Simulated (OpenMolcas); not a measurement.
**CHFO (formyl fluoride), step by step**

We compute a single-point energy (HF/STO-3G), then the energy (CASSCF(2,2)/STO-3G), then the energy (CASPT2(2,2)/STO-3G), then the energy (SC-NEVPT2(2,2)/STO-3G), then a single-point energy (MRCI(2,2)/STO-3G) of CHFO (formyl fluoride). 

The results are computed with OpenMolcas 26.06.

1 further run of the same task is left out (for a known fault of the program).

### Step 1. Starting point

The species is CHFO (4 atoms), meant as a singlet with charge 0. SMILES: `O=CF`. The coordinates come from a GFN2-xTB relaxation.

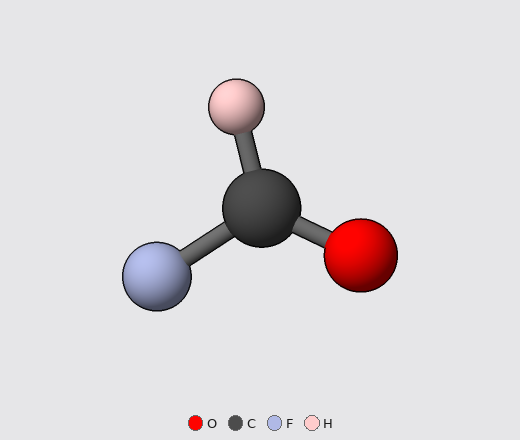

Viewed from a chosen angle; oxygen red, carbon dark grey, fluorine light blue, hydrogen pink.

### Step 2. A single-point energy at HF/STO-3G (run 1)

The input, step1.inp:

```
* CHFO Hartree-Fock
>>> EXPORT MOLCAS_PRINT=2
&GATEWAY
BasLib=$CurrDir
Coord
4
bohr
O     -1.68125154     0.37042411     1.56843489
C     -0.09399498     0.13859251     0.04333142
F      1.10429926    -2.06142664    -0.34270183
H      0.67094726     1.55242891    -1.26906448
Basis=STO-3G
Group=NoSym
&SEWARD
&SCF
PrOrbitals=1 1
```

The basis set STO-3G is read from a file made from the Basis Set Exchange's data (not shown).

Command:

```
export MOLCAS_MEM=1860
pymolcas step1.inp > step1.log
```

The program printed:

```text
--- Start Module: gateway ---
[...]
--- Stop Module: gateway /rc=_RC_ALL_IS_WELL_ ---
--- Start Module: seward ---
[...]
      Basis functions           16
--- Stop Module: seward /rc=_RC_ALL_IS_WELL_ ---
--- Start Module: scf ---
[...]
       Convergence after  11 Iterations
[...]
::    Total SCF energy                               -209.8266521235
[...]
      Total spin, S                                     0.0000000000
[...]
      Total electronic charge=   24.000000
      Total            charge=   -0.000000
[...]
      Dipole Moment (debye):
      Origin of the operator (angstrom)=   -0.0702   -0.3309    0.1964
                   X=  7.6244E-01               Y=  7.0011E-01               Z= -1.0394E+00           Total=  1.4669E+00
      Quadrupole Moment (debye*angstrom):
[...]
--- Stop Module: scf /rc=_RC_ALL_IS_WELL_ ---
[...]
```

It took 1.6 s on 1 thread of Arm Neoverse V1, shared host; peak memory 0.37 GiB.

### Step 3. A single-point energy at CASSCF(2,2)/STO-3G (run 2)

The input, step2.inp:

```
* CHFO CASSCF
>>> EXPORT MOLCAS_PRINT=2

&GATEWAY
 BASLIB = $CurrDir
 COORD
 4
 bohr
 O     -1.68125154     0.37042411     1.56843489
 C     -0.09399498     0.13859251     0.04333142
 F      1.10429926    -2.06142664    -0.34270183
 H      0.67094726     1.55242891    -1.26906448
 BASIS = STO-3G
 GROUP = NoSym

&SEWARD

&RASSCF
 FILEORB = $CurrDir/step1.ScfOrb
 SPIN = 1
 NACTEL = 2 0 0
 INACTIVE = 11
 RAS2 = 2
 ORBLISTING = Nothing
```

The basis set STO-3G is read from a file made from the Basis Set Exchange's data (not shown).

Command:

```
export MOLCAS_MEM=1860
pymolcas step2.inp > step2.log
```

The program printed:

```text
--- Start Module: gateway ---
[...]
--- Stop Module: gateway /rc=_RC_ALL_IS_WELL_ ---
--- Start Module: seward ---
[...]
      Basis functions           16
--- Stop Module: seward /rc=_RC_ALL_IS_WELL_ ---
--- Start Module: rasscf ---
[...]
      Number of active orbitals                  2
[...]
      Spin quantum number                      0.0
[...]
      Active orbitals                            2
[...]
      Number of CSFs                             3
[...]
      Number of root(s) required                 1
[...]
      Convergence after 34 iterations
[...]
      printout of CI-coefficients larger than  0.05 for root  1
      energy=    -209.870202
      conf/sym  11     Coeff  Weight
             1  20   0.97457 0.94979
             3  02  -0.22408 0.05021
      Natural orbitals and occupation numbers for root  1
      sym 1:   1.899580   0.100420
      ************************************************************************************************************************
      *                                                    Final results                                                     *
[...]
::    RASSCF root number  1 Total energy:   -209.87020208
[...]
      Total electronic charge=   24.000000
      Total            charge=   -0.000000
[...]
      Dipole Moment (debye):
      Origin of the operator (angstrom)=   -0.0702   -0.3309    0.1964
                   X=  5.4886E-01               Y=  7.4837E-01               Z= -8.4064E-01           Total=  1.2522E+00
      Quadrupole Moment (debye*angstrom):
[...]
--- Stop Module: rasscf /rc=_RC_ALL_IS_WELL_ ---
[...]
```

It took 2.1 s on 1 thread of Arm Neoverse V1, shared host; peak memory 0.37 GiB.

### Step 4. A single-point energy at CASPT2(2,2)/STO-3G (run 3)

The input, step3.inp:

```
&GATEWAY
 BASLIB
 $CurrDir
 COORD
 4
 bohr
 O     -1.68125154     0.37042411     1.56843489
 C     -0.09399498     0.13859251     0.04333142
 F      1.10429926    -2.06142664    -0.34270183
 H      0.67094726     1.55242891    -1.26906448
 BASIS
 STO-3G
 GROUP
 NoSym

&SEWARD

&RASSCF
 FILEORB
 $CurrDir/step2.RasOrb
 SPIN
 1
 NACTEL
 2 0 0
 INACTIVE
 11
 RAS2
 2
 ORBLISTING
 Nothing

&CASPT2
 IMAGINARY
 0.1
 FROZEN
 3
```

The basis set STO-3G is read from a file made from the Basis Set Exchange's data (not shown).

Command:

```
export MOLCAS_MEM=1860
pymolcas step3.inp > step3.log
```

The program printed:

```text
--- Start Module: gateway ---
[...]
--- Stop Module: gateway /rc=_RC_ALL_IS_WELL_ ---
[...]
      Basis functions           16
[...]
--- Start Module: rasscf ---
[...]
      Number of active orbitals                  2
[...]
      Spin quantum number                      0.0
[...]
      Active orbitals                            2
[...]
      Number of CSFs                             3
[...]
      Number of root(s) required                 1
[...]
      Convergence after  4 iterations
[...]
      printout of CI-coefficients larger than  0.05 for root  1
      energy=    -209.870202
      conf/sym  11     Coeff  Weight
             1  20   0.97457 0.94979
             3  02  -0.22408 0.05021
      Natural orbitals and occupation numbers for root  1
      sym 1:   1.899580   0.100420
      ************************************************************************************************************************
      *                                                    Final results                                                     *
[...]
::    RASSCF root number  1 Total energy:   -209.87020208
[...]
      Total electronic charge=   24.000000
      Total            charge=   -0.000000
[...]
      Dipole Moment (debye):
      Origin of the operator (angstrom)=   -0.0702   -0.3309    0.1964
                   X=  5.4885E-01               Y=  7.4836E-01               Z= -8.4064E-01           Total=  1.2522E+00
      Quadrupole Moment (debye*angstrom):
[...]
--- Stop Module: rasscf /rc=_RC_ALL_IS_WELL_ ---
--- Start Module: caspt2 ---
[...]
      E2 (Variational):          -0.0880533576
      Total energy:            -209.9582554360
[...]
      Reference weight:           0.96632
[...]
::    CASPT2 Root  1     Total energy:   -209.95825544
[...]
--- Stop Module: caspt2 /rc=_RC_ALL_IS_WELL_ ---
[...]
```

Run time: 1.6 s. Hardware: 1 thread of Arm Neoverse V1, shared host; peak memory 0.37 GiB.

### Step 5. The energy at SC-NEVPT2(2,2)/STO-3G (run 4)

The input, step4.input:

```
&GATEWAY
BASLIB=$CurrDir
COORD
4
bohr
O     -1.68125154     0.37042411     1.56843489
C     -0.09399498     0.13859251     0.04333142
F      1.10429926    -2.06142664    -0.34270183
H      0.67094726     1.55242891    -1.26906448
BASIS=STO-3G
GROUP=NoSym
&SEWARD
&RASSCF
FILEORB=$CurrDir/step2.RasOrb
SPIN=1
NACTEL=2 0 0
INACTIVE=11
RAS2=2
ORBLISTING=Nothing
&CASPT2
SC-NEVPT2
FROZEN=3
```

The basis set STO-3G is read from a file made from the Basis Set Exchange's data (not shown).

Command:

```
export MOLCAS_MEM=1860
pymolcas step4.input > step4.log
```

The program printed:

```text
--- Start Module: gateway ---
[...]
--- Stop Module: gateway /rc=_RC_ALL_IS_WELL_ ---
[...]
      Basis functions           16
[...]
--- Start Module: rasscf ---
[...]
      Number of active orbitals                  2
[...]
      Spin quantum number                      0.0
[...]
      Active orbitals                            2
[...]
      Number of CSFs                             3
[...]
      Number of root(s) required                 1
[...]
      Convergence after  4 iterations
[...]
      printout of CI-coefficients larger than  0.05 for root  1
      energy=    -209.870202
      conf/sym  11     Coeff  Weight
             1  20   0.97457 0.94979
             3  02  -0.22408 0.05021
      Natural orbitals and occupation numbers for root  1
      sym 1:   1.899580   0.100420
      ************************************************************************************************************************
      *                                                    Final results                                                     *
[...]
::    RASSCF root number  1 Total energy:   -209.87020208
[...]
      Total electronic charge=   24.000000
      Total            charge=   -0.000000
[...]
      Dipole Moment (debye):
      Origin of the operator (angstrom)=   -0.0702   -0.3309    0.1964
                   X=  5.4885E-01               Y=  7.4836E-01               Z= -8.4064E-01           Total=  1.2522E+00
      Quadrupole Moment (debye*angstrom):
[...]
--- Stop Module: rasscf /rc=_RC_ALL_IS_WELL_ ---
--- Start Module: caspt2 ---
[...]
      E2 (Variational):          -0.0897715067
[...]
      E2 (Variational):          -0.0896765567
      Total energy:            -209.9598786350
[...]
      Reference weight:           0.96494
[...]
::    SC-NEVPT2 Root  1     Total energy:   -209.95987864
[...]
--- Stop Module: caspt2 /rc=_RC_ALL_IS_WELL_ ---
[...]
```

Run time: 1.6 s. Hardware: 1 thread of Arm Neoverse V1, shared host; peak memory 0.37 GiB.

### Step 6. A single-point energy at MRCI(2,2)/STO-3G (run 5)

The input, step5.input:

```
* CHFO MRCI
>>> EXPORT MOLCAS_PRINT=2
&GATEWAY
BasLib=$CurrDir
Coord
4
bohr
O     -1.68125154     0.37042411     1.56843489
C     -0.09399498     0.13859251     0.04333142
F      1.10429926    -2.06142664    -0.34270183
H      0.67094726     1.55242891    -1.26906448
Basis=STO-3G
Group=NoSym
&SEWARD
&RASSCF
FileOrb=$CurrDir/step2.RasOrb
Spin=1
Nactel=2 0 0
Inactive=11
Ras2=2
OrbListing=Nothing
&MOTRA
LumOrb
Frozen=3
&GUGA
Electrons=18
Spin=1
Inactive=8
Active=2
CIAll=1
&MRCI
SDCI
```

The basis set STO-3G is read from a file made from the Basis Set Exchange's data (not shown).

Command:

```
export MOLCAS_MEM=1860
pymolcas step5.input > step5.log
```

The program printed:

```text
--- Start Module: gateway ---
[...]
--- Stop Module: gateway /rc=_RC_ALL_IS_WELL_ ---
[...]
      Basis functions           16
[...]
      Number of active orbitals                  2
[...]
      Spin quantum number                      0.0
[...]
      Active orbitals                            2
[...]
      Number of CSFs                             3
[...]
      Number of root(s) required                 1
[...]
      Convergence after  4 iterations
[...]
      printout of CI-coefficients larger than  0.05 for root  1
      energy=    -209.870202
      conf/sym  11     Coeff  Weight
             1  20   0.97457 0.94979
             3  02  -0.22408 0.05021
      Natural orbitals and occupation numbers for root  1
      sym 1:   1.899580   0.100420
      ************************************************************************************************************************
      *                                                    Final results                                                     *
[...]
::    RASSCF root number  1 Total energy:   -209.87020208
[...]
      Dipole Moment (debye):
      Origin of the operator (angstrom)=   -0.0702   -0.3309    0.1964
                   X=  5.4885E-01               Y=  7.4836E-01               Z= -8.4064E-01           Total=  1.2522E+00
      Quadrupole Moment (debye*angstrom):
[...]
--- Start Module: guga ---
[...]
--- Stop Module: guga /rc=_RC_ALL_IS_WELL_ ---
[...]
       (But an ACPF correction will be computed)
       USE THE DEFAULT ACPF G-VALUE GFAC=  0.11111111111111110
[...]
                      CI ENERGY:  -209.97953319
[...]
                ACPF CORRECTION:    -0.00613610
[...]
      Total electronic charge=   24.000000
      Total            charge=   -0.000000
[...]
     ACPF CORRECTION:     -0.00613610
[...]
  CI State   1     Total energy:   -209.97953319     QDav:     -0.00695189     QACPF:     -0.00613610
[...]
```

Wall time 1.9 s (1 thread of Arm Neoverse V1, shared host); peak memory 0.37 GiB.

### Step 7. What came out

| quantity | value |
| --- | --- |
| run 1, HF/STO-3G: total energy | -209.82665 Eh |
| run 1, HF/STO-3G: dipole moment | 1.47 D |
| run 1, HF/STO-3G: HOMO energy | -10.52 eV |
| run 1, HF/STO-3G: LUMO energy | 7.91 eV |
| run 1, HF/STO-3G: HOMO–LUMO gap | 18.43 eV |
| run 2, CASSCF(2,2)/STO-3G: total energy | -209.87020 Eh |
| run 2, CASSCF(2,2)/STO-3G: dipole moment (CASSCF density) | 1.25 D |
| run 3, CASPT2(2,2)/STO-3G: total energy | -209.95826 Eh |
| run 3, CASPT2(2,2)/STO-3G: dipole moment (CASSCF density) | 1.25 D |
| run 4, SC-NEVPT2(2,2)/STO-3G: total energy | -209.95988 Eh |
| run 4, SC-NEVPT2(2,2)/STO-3G: dipole moment (CASSCF density) | 1.25 D |
| run 5, MRCI(2,2)/STO-3G: total energy | -209.97953 Eh |
| run 5, MRCI(2,2)/STO-3G: dipole moment (CASSCF density) | 1.25 D |

In words: Mulliken charges (run 2, CASSCF(2,2)/STO-3G) run from -0.19 on O1 to +0.27 on C2; they depend strongly on the basis. Mulliken charges (run 3, CASPT2(2,2)/STO-3G) of the CASSCF density run from -0.19 on O1 to +0.27 on C2. Mulliken charges (run 5, MRCI(2,2)/STO-3G) of the CASSCF density run from -0.19 on O1 to +0.27 on C2; they depend strongly on the basis.
